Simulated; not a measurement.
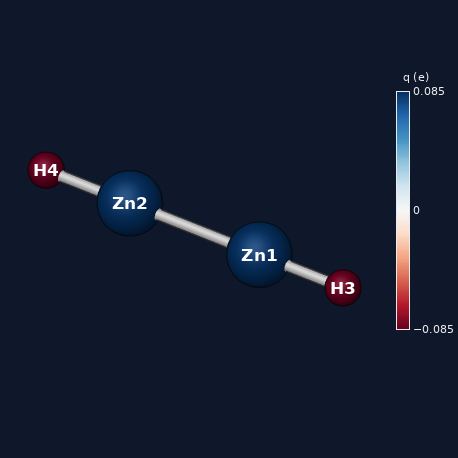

Atoms are coloured by their Mulliken charges. The computed structure is the end point of a PBE0-D4/def2-TZVP optimisation. No frequency run is at hand to confirm it as a minimum. Method: RKS PBE0-D4/def2-TZVP.

Give the Mulliken charges atom by atom.

```json
{"atom": "Zn1", "value (e)": "0.08"}
{"atom": "Zn2", "value (e)": "0.08"}
{"atom": "H3", "value (e)": "−0.08"}
{"atom": "H4", "value (e)": "−0.08"}
```

Mulliken values depend strongly on the basis set and can even reverse the polarity of a bond.

Time and hardware: the PBE0-D4/def2-TZVP relaxation behind this (4 atoms in its input) took 14 s of wall time on 2 threads of Arm Neoverse V1. The host was shared, and the program was a development build.
